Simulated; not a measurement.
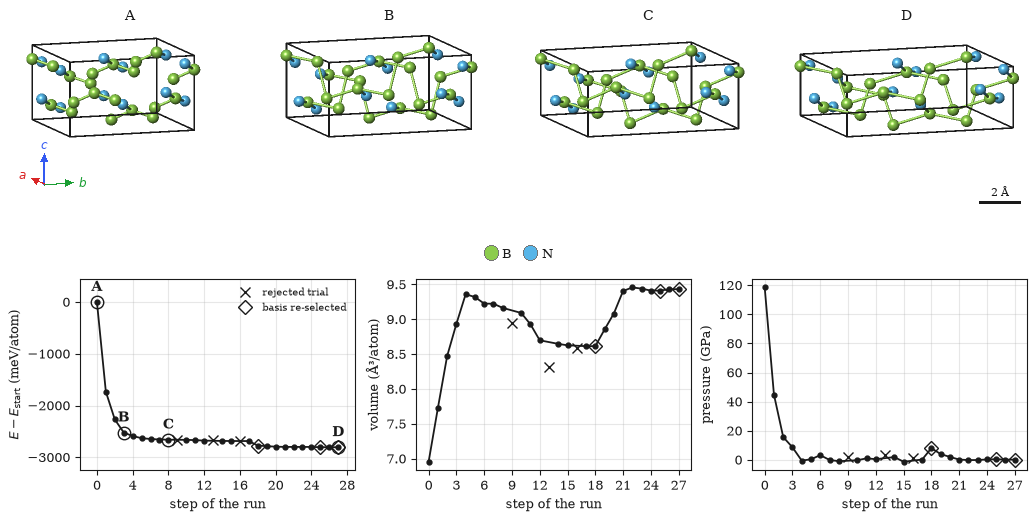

Frames of a relaxation of solid B3N2 (built on the random type) (coarse preliminary run), marked on the history of the run. A ball-and-stick model of the conventional cell (4 times the calculation's cell), seen from a free direction. Lengths and directions refer to the drawn axes.

Case: random cell with space group Fmm2 (No. 42).

The calculation used an electronic-structure code, DFT PBE, scalar-relativistic, plane waves, PAW. Settings: plane-wave cutoff 420 eV; k-point mesh 6 × 6 × 6; occupations gaussian; smearing width 0.1 eV; no spin polarisation; cell and atoms relaxed; force threshold 0.04 eV/Å; at most 70 steps.

> Describe the path.

Over 21 accepted moves (27 points after the start) the energy falls by 2805 meV per atom. The largest force component goes from 28 to 0.018 eV/Å. Pressure: 118.46 GPa at the start and 0.13 GPa at the end. The line search rejected the trial steps at points 9, 13, 16 of the run, counted from 0. The SCF was repeated 3 times at an unchanged geometry on a basis and grid sized afresh for the cell, which shifted the energy by 86.0 meV per atom at most. The largest moves relative to the cell, 0.49 Å, are those of B atoms. Largest moves by element: B 0.49 Å, N 0.39 Å. The volume changes by +35.6 %, with a 5.747 → 7.088 Å (+23.3 %), b 6.490 → 8.669 Å (+33.6 %), c 3.730 → 3.070 Å (−17.7 %). Some distances before and after: B–B 2.163 → 3.823 Å, B–B 1.157 → 1.970 Å, B–N 1.865 → 2.487 Å, B–B 2.156 → 1.618 Å. New near contacts form: B–B (2.16 → 1.62 Å). Bond angles that change, for instance: B–B–B 138.5° → 152.1°, N–B–N 173.4° → 160.8°. The space group stays Fmm2 (No. 42). The run took 92 s on 1 thread of Arm Neoverse V1, on a shared host, peak memory 0.34 GiB. Energy changes below include the shifts from bases selected anew. From step 0 to 3: B atoms move most (0.39 Å), volume +28.5 %, energy −2522 meV per atom. From step 3 to 8: B atoms move most (0.17 Å), volume +2.6 %, energy −138 meV per atom. From step 8 to 27: B and N atoms move most (0.19 Å), volume +2.9 %, energy −146 meV per atom.

| step | E − E(0), meV/atom | largest force component, eV/Å | pressure, GPa | volume, Å³/atom | note |
| --- | --- | --- | --- | --- | --- |
| 0 | 0.00 | 28.1182 | 118.46 | 6.956 |  |
| 1 | -1733.54 | 10.2961 | 44.75 | 7.726 |  |
| 2 | -2268.27 | 4.7523 | 15.63 | 8.472 |  |
| 3 | -2521.83 | 1.2777 | 8.58 | 8.935 |  |
| 4 | -2588.61 | 0.5466 | -0.55 | 9.360 |  |
| 5 | -2630.52 | 0.4992 | 0.38 | 9.320 |  |
| 6 | -2646.06 | 1.0616 | 3.21 | 9.225 |  |
| 7 | -2656.22 | 0.1966 | -0.08 | 9.224 |  |
| 8 | -2659.88 | 0.2943 | -0.94 | 9.164 |  |
| 9 | -2659.50 | 0.3236 | 1.85 | 8.943 | rejected |
| 10 | -2662.93 | 0.3423 | -0.29 | 9.091 |  |
| 11 | -2668.01 | 0.4259 | 1.03 | 8.927 |  |
| 12 | -2677.60 | 0.5097 | 0.44 | 8.699 |  |
| 13 | -2669.56 | 0.4697 | 3.51 | 8.317 | rejected |
| 14 | -2683.69 | 0.5275 | 1.88 | 8.647 |  |
| 15 | -2685.07 | 0.1466 | -1.32 | 8.627 |  |
| 16 | -2684.43 | 0.2223 | 0.94 | 8.587 | rejected |
| 17 | -2686.35 | 0.0296 | 0.20 | 8.615 |  |
| 18 | -2772.37 | 0.0697 | 8.03 | 8.615 | same geometry, new basis |
| 19 | -2785.11 | 0.1710 | 3.95 | 8.854 |  |
| 20 | -2794.41 | 0.1023 | 1.99 | 9.083 |  |
| 21 | -2799.09 | 0.1102 | 0.20 | 9.407 |  |
| 22 | -2799.14 | 0.0657 | -0.17 | 9.457 |  |
| 23 | -2799.45 | 0.0232 | -0.14 | 9.441 |  |
| 24 | -2799.70 | 0.0284 | 0.26 | 9.411 |  |
| 25 | -2805.17 | 0.0284 | 0.42 | 9.411 | same geometry, new basis |
| 26 | -2805.32 | 0.0181 | 0.13 | 9.432 |  |
| 27 | -2805.41 | 0.0182 | 0.13 | 9.432 | same geometry, new basis |
